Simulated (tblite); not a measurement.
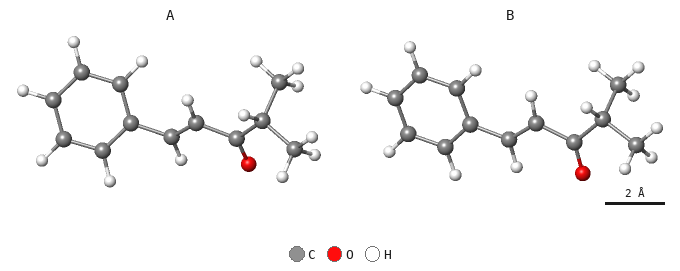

Two geometries of C₁₂H₁₄O, drawn at one scale. One is the start of a relaxation, the other its converged end. Style: ball-and-stick. Shown at a tilt.

Theory: GFN2-xTB geometry optimisation, gas phase (tblite). 

Question: Which one is relaxed?

Answer: Structure B is the relaxed one. The energy falls by 3.60 kcal/mol in 122 geometry steps. The atom that moves furthest after the best rigid fit is an H atom (0.91 Å). Largest moves by element: H 0.91 Å, O 0.60 Å, C 0.50 Å. Some distances before and after: C–O 1.242 → 1.213 Å, C–C 1.473 → 1.449 Å, C–H 1.111 → 1.088 Å, C–H 1.098 → 1.079 Å. Among the angles between lasting bonds that change: C–C–C 124.2° → 127.6°, C–C–H 119.9° → 116.6°, C–C–C 116.8° → 114.5°. Groups turn about C–C by about 35°. Cost: 0.84 s on 2 threads of AMD EPYC 9R45 96-Core Processor, on a shared host.
